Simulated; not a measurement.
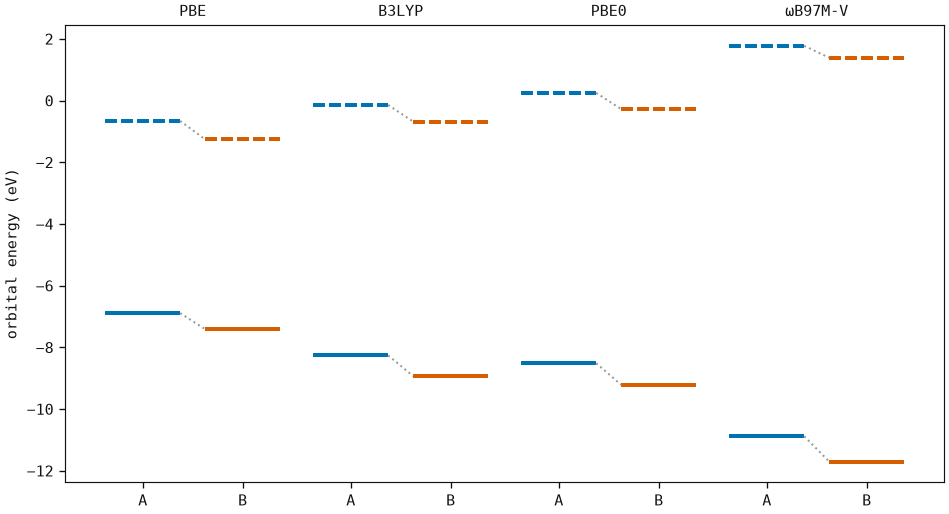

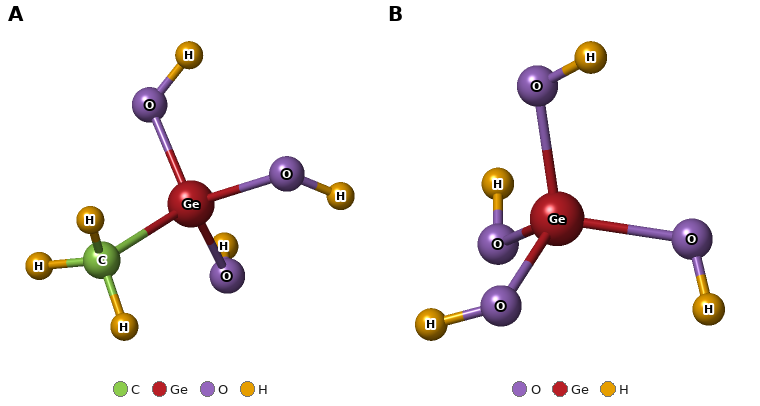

One change: A, CH₆GeO₃ (SMILES [CH3][Ge]([OH])([OH])[OH]), becomes B, GeH₄O₄ (SMILES [OH][Ge]([OH])([OH])[OH]). CH₃ on Ge is replaced by OH. HOMO (solid) and LUMO (dashed) computed in def2-TZVPP at PBE0-D4/def2-TZVP geometries, both minima by their frequencies, gas phase. Empty levels above zero depend strongly on the basis.

**What does the change do to HOMO and LUMO?**

PBE: the HOMO falls by 0.52 eV, the LUMO falls by 0.60 eV, and the separation goes from 6.23 to 6.15 eV. B3LYP: the HOMO falls by 0.67 eV, the LUMO falls by 0.54 eV, and the separation goes from 8.12 to 8.25 eV. PBE0: the HOMO falls by 0.70 eV, the LUMO falls by 0.53 eV, and the separation goes from 8.76 to 8.94 eV. ωB97M-V: the HOMO falls by 0.82 eV, the LUMO falls by 0.38 eV, and the separation goes from 12.66 to 13.09 eV.

**Do the functionals agree on the effect?**

They agree on the direction for both levels; the HOMO shift lies between −0.82 and −0.52 eV and the LUMO shift between −0.60 and −0.38 eV, while the separations themselves differ by up to 6.9 eV between functionals.
